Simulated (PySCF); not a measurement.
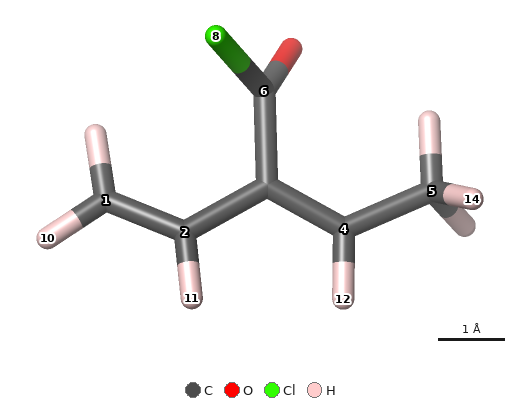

Fig. 1: The structure (stick view, seen at a tilt; atoms are numbered from 1 in the order of the input). Bond lengths as drawn: C–C 1.33 to 1.48 Å, C–Cl 1.79 Å, C–H 1.08 to 1.09 Å and C–O 1.19 Å.

C₆H₇ClO: excited-state calculation

System: C₆H₇ClO.
Method: TDDFT PBE0/def2-SVPD, vertical, gas phase, core orbitals frozen in the response (PySCF 2.14.0).

The geometry comes from this level: GFN2-xTB.

### The input
```
{"job": {"kind": "uv", "xc": "PBE0", "basis": "def2-SVPD", "nstates": 6, "ntriplets": 2}, "charge": 0, "multiplicity": 1}
C      2.556008    -0.595964     0.060744
C      1.373819    -0.670641    -0.537923
C      0.143832    -0.054353    -0.052157
C     -1.057584    -0.410555    -0.534302
C     -2.380113     0.130963    -0.132389
C      0.246859     0.991511     0.978724
O     -0.258648     1.054092     2.048671
Cl     1.255608     2.349035     0.407592
H      2.710412    -0.041491     0.970854
H      3.417828    -1.096424    -0.345409
H      1.259188    -1.260751    -1.437687
H     -1.084635    -1.157570    -1.318746
H     -3.033470    -0.689459     0.163711
H     -2.849481     0.625025    -0.983954
H     -2.304037     0.834571     0.690359
```

The first line tells a small driver script what to run in PySCF; the rest is the geometry in Å.

Run on 1 CPU thread, shared host.

Command:
```bash
OMP_NUM_THREADS=1 python <driver script> task.json out
```

### Output
```
coarse grid: 13568 points
cycle   1  E = -767.1475044247  dE =  1.146e+00  |g| = 7.930e-01  |ddm| = 7.463e+00
cycle   2  E = -766.6837391737  dE =  4.638e-01  |g| = 1.752e+00  |ddm| = 3.701e+00
cycle   3  E = -767.2724992005  dE = -5.888e-01  |g| = 1.984e-01  |ddm| = 2.672e+00
cycle   4  E = -767.2819903957  dE = -9.491e-03  |g| = 6.775e-02  |ddm| = 5.784e-01
cycle   5  E = -767.2829795057  dE = -9.891e-04  |g| = 2.246e-02  |ddm| = 1.737e-01
cycle   6  E = -767.2831122631  dE = -1.328e-04  |g| = 5.181e-03  |ddm| = 8.014e-02
cycle   7  E = -767.2831184782  dE = -6.215e-06  |g| = 2.408e-03  |ddm| = 1.542e-02
final grid: 127808 points
cycle   8  E = -767.3801202962  dE = -1.479e-05  |g| = 1.323e-02  |ddm| = 1.931e-01
cycle   9  E = -767.3800117242  dE =  1.086e-04  |g| = 2.655e-02  |ddm| = 6.795e-02
cycle  10  E = -767.3801577916  dE = -1.461e-04  |g| = 2.470e-03  |ddm| = 4.210e-02
cycle  11  E = -767.3801591905  dE = -1.399e-06  |g| = 4.080e-04  |ddm| = 5.237e-03
cycle  12  E = -767.3801592288  dE = -3.830e-08  |g| = 1.796e-04  |ddm| = 1.190e-03
cycle  13  E = -767.3801592374  dE = -8.559e-09  |g| = 2.751e-05  |ddm| = 4.877e-04
cycle  14  E = -767.3801592376  dE = -1.824e-10  |g| = 9.487e-06  |ddm| = 1.264e-04
```

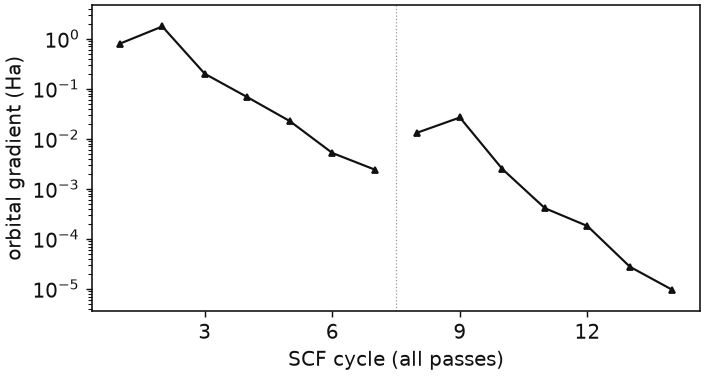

Fig. 2: Convergence of the self-consistent field: orbital gradient against the SCF cycle. The dotted line marks the change from a coarse to the final integration grid. The first 7 cycles use a coarse grid, the final grid takes over at cycle 8, and the field converges after 14 cycles in all.

```
converged SCF energy = -767.3801592376

Static polarisability (au): isotropic 93.151, principal 70.550 84.756 124.149

Singlet excitations
state   eV       nm        f      main configurations
  1   4.4285    280.0   0.04832   H->L 0.79, H->L+1 0.18
  2   4.8146    257.5   0.00279   H-1->L 0.77, H-1->L+1 0.11
  3   5.6287    220.3   0.28604   H->L+1 0.55, H-2->L 0.29, H->L 0.11
  4   5.7798    214.5   0.20703   H-2->L 0.55, H->L+1 0.21
  5   6.1531    201.5   0.00827   H-1->L+1 0.71, H-1->L 0.10
  6   6.4007    193.7   0.03484   H->L+2 0.53, H-3->L 0.32

Triplet excitations (Tamm-Dancoff, eV): 3.0968 4.0746
```

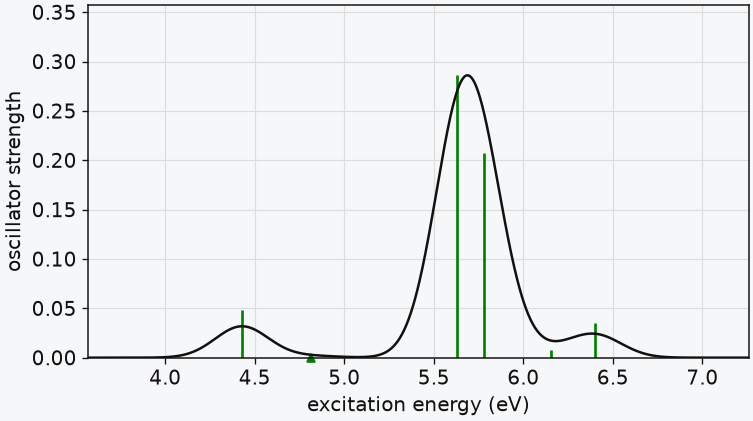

Fig. 3: Computed excitations as sticks (degenerate states added up, dark ones marked on the axis), with a Gaussian envelope of 0.35 eV full width at half maximum, scaled to the tallest. Of the 6 states the lowest lies at 4.43 eV (f = 0.048); the strongest line is at 5.63 eV, or 220 nm (f = 0.286).

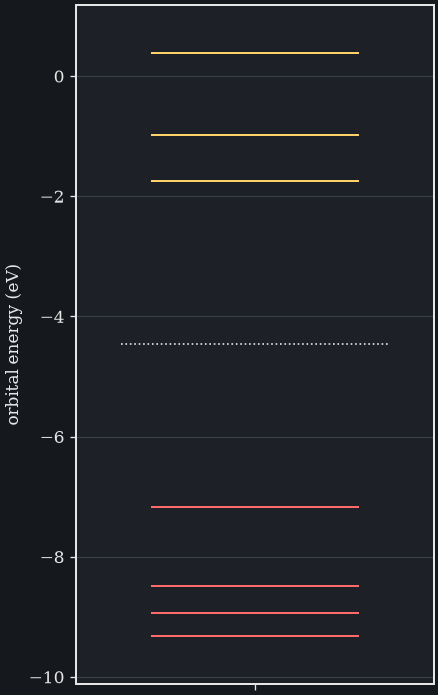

Fig. 4: Orbital energies near the frontier; the dotted line parts filled from empty levels, and levels within 0.02 eV of each other stand side by side. Highest filled −7.17 eV, lowest empty −1.74 eV, 5.43 eV apart.

### Results in brief

```tsv
quantity	value
outcome	converged
total energy	−767.380159 hartree
HOMO	−7.17 eV
LUMO	−1.74 eV
dipole moment	3.12 D
mean polarisability	93.15 a.u.
lowest singlet excitation	4.43 eV
wall time	41 s
peak memory	0.87 GiB
```

Hardware used: one thread of Arm Neoverse V2. The machine was shared with other jobs.
